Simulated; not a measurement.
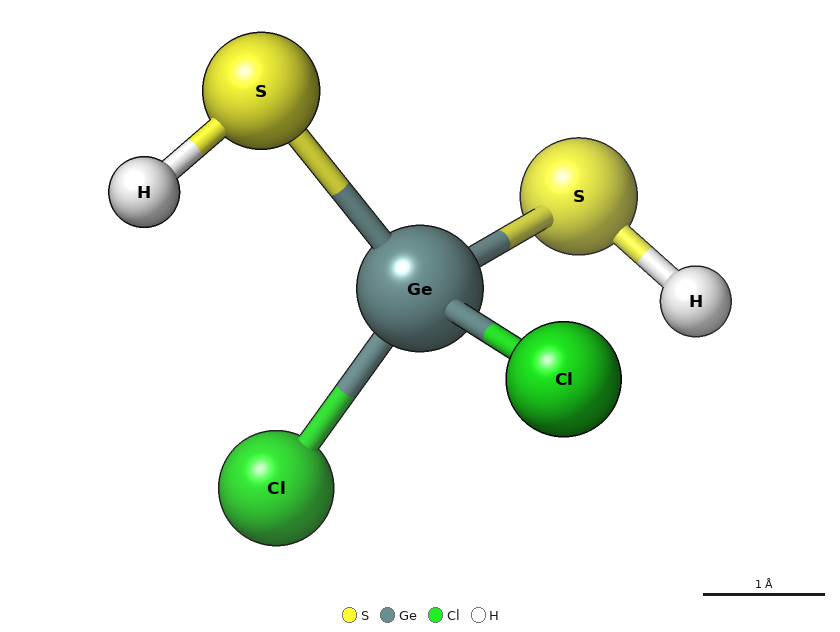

The structure as it stands in the input.

Input:

```yaml
crystal:
  periodic: [false, false, false]
  atoms:
    - {symbol: S, position_ang: [-1.599958, 0.514241, 1.292747]}
    - {symbol: Ge, position_ang: [0.012488, 0.015636, -0.109782]}
    - {symbol: S, position_ang: [1.529874, -1.105251, 1.011258]}
    - {symbol: Cl, position_ang: [-0.647670, -1.168993, -1.769683]}
    - {symbol: Cl, position_ang: [0.768100, 1.823629, -0.978482]}
    - {symbol: H, position_ang: [-1.950179, 1.609120, 0.595921]}
    - {symbol: H, position_ang: [1.948445, -1.756481, -0.087681]}
basis:
  gaussian: {orbitals: def2-SVP}
hamiltonian: {xc: {name: r2SCAN}}
correlation: {method: rpa}
md: {timestep: 0.5 fs, n_steps: 30, ensemble: nvt_nose_hoover, temperature: 1500, initial_velocities: maxwell_boltzmann, seed: 63}
```

Command:

```sh
dft run in.yaml --threads 4 --pin off --events-out ev --progress --plain --max-ram 10444MiB
```

What the program printed:

```
Error: forces are implemented only for Hartree–Fock and Kohn–Sham states of molecules, for MP2, coupled cluster and FCI on these and for active spaces without a correction or with SC-NEVPT2: ask for no forces
```

The input was rejected before any iteration.

The run behind this (7 atoms in its input) lasted 0.05 s of wall time on 4 threads of Arm Neoverse V1. The host was shared, so the time is rough. The program was a development build.
